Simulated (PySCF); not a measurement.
C3H9ClOSi (chloro-methoxy-dimethylsilane)

```yaml
atoms:
  - { symbol: C, position_ang: [2.2637, 0.1820, 0.4627] }
  - { symbol: O, position_ang: [1.1119, -0.5989, 0.3058] }
  - { symbol: Si, position_ang: [-0.4439, -0.0328, 0.2528] }
  - { symbol: C, position_ang: [-0.7128, 1.1189, -1.1864] }
  - { symbol: C, position_ang: [-1.5599, -1.5126, 0.2636] }
  - { symbol: Cl, position_ang: [-0.7727, 1.0797, 1.9911] }
  - { symbol: H, position_ang: [2.1822, 0.8596, 1.3310] }
  - { symbol: H, position_ang: [3.1238, -0.4847, 0.6258] }
  - { symbol: H, position_ang: [2.4721, 0.7936, -0.4342] }
  - { symbol: H, position_ang: [-1.7508, 1.4844, -1.2050] }
  - { symbol: H, position_ang: [-0.5086, 0.6011, -2.1368] }
  - { symbol: H, position_ang: [-0.0499, 1.9949, -1.1187] }
  - { symbol: H, position_ang: [-1.3575, -2.1326, 1.1494] }
  - { symbol: H, position_ang: [-2.6165, -1.2066, 0.2867] }
  - { symbol: H, position_ang: [-1.3915, -2.1261, -0.6350] }
```

Geometry: PBE0-D3(BJ)/def2-SVP.

Theory: PySCF 2.14.0, density-fitted response routines, DFT single point, gas phase, functional M06-2X.

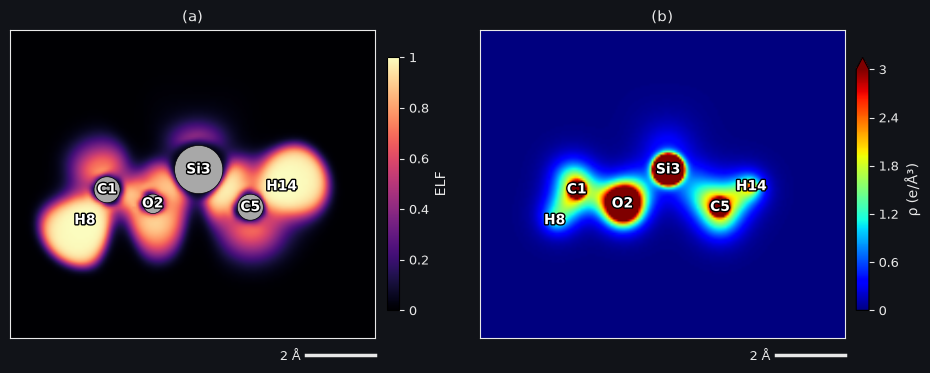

Figure 1. (a) ELF; (b) electron density on the plane of atoms O2, Si3 and C5. Grey discs cover the atomic cores in the ELF map.

**Describe what can be read from this map.**

- Atoms in the plane: C, O, Si and H.
- C–O (1.40 Å): ρ at the midpoint is about 2 e/Å³, with its minimum of 1.7 e/Å³ about 0.5 Å from C; the ELF peaks at about 0.85 between the atoms: a shared but strongly polarised pair.
- Si–O (1.66 Å): ρ at the midpoint is about 1.1 e/Å³; the ELF peaks at about 0.85 between the atoms, as expected for a polar covalent bond.
- C–Si (1.85 Å): ρ at the midpoint is about 1 e/Å³; the ELF peaks at about 0.95 between the atoms; a shared electron pair.
- C–H (1.10 Å): ρ at the midpoint is about 2 e/Å³; the ELF climbs to about 1 towards the hydrogen, as it does in any bond to H; a covalent bond by its length.
- The ELF also peaks beside O2, away from the bonds: lone-pair regions.

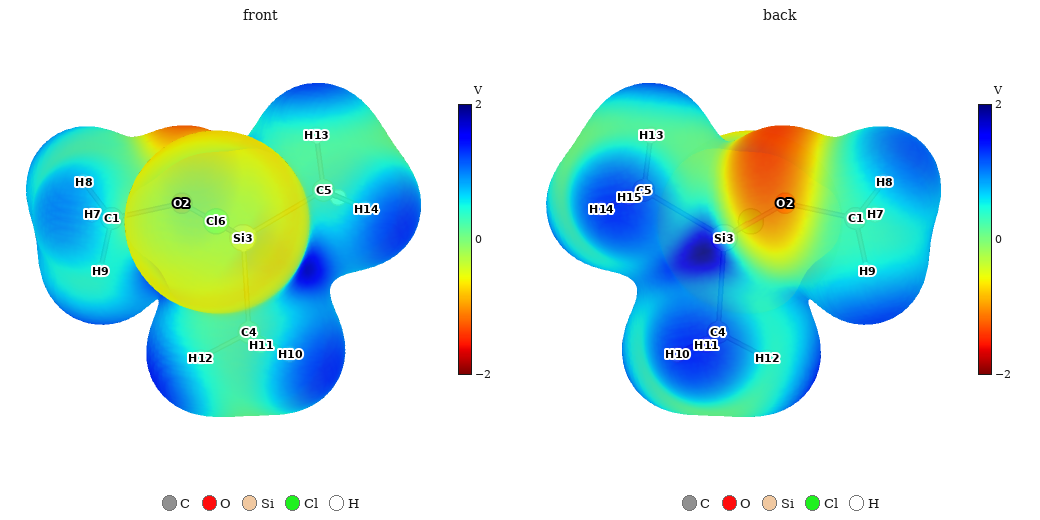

Figure 2. The electrostatic potential painted on the density surface at 0.004 e/bohr³, seen from the front and from behind; the colour scale runs from red (negative) to blue (positive).

**Describe the electrostatic potential map.**

The most negative region (about −1.4 V, or −32 kcal/mol for a unit charge) lies over O2, the most positive (about +1.6 V, or +37 kcal/mol for a unit charge) over Si3. O2 is a likely acceptor of a hydrogen bond.

**How polar is the molecule by this calculation?**

Its dipole moment is 1.76 D.

The PySCF run behind this (15 atoms in its input) took 44 s on one thread of Arm Neoverse V2, with a peak memory of 1 GiB. The host was shared, so the time is rough.
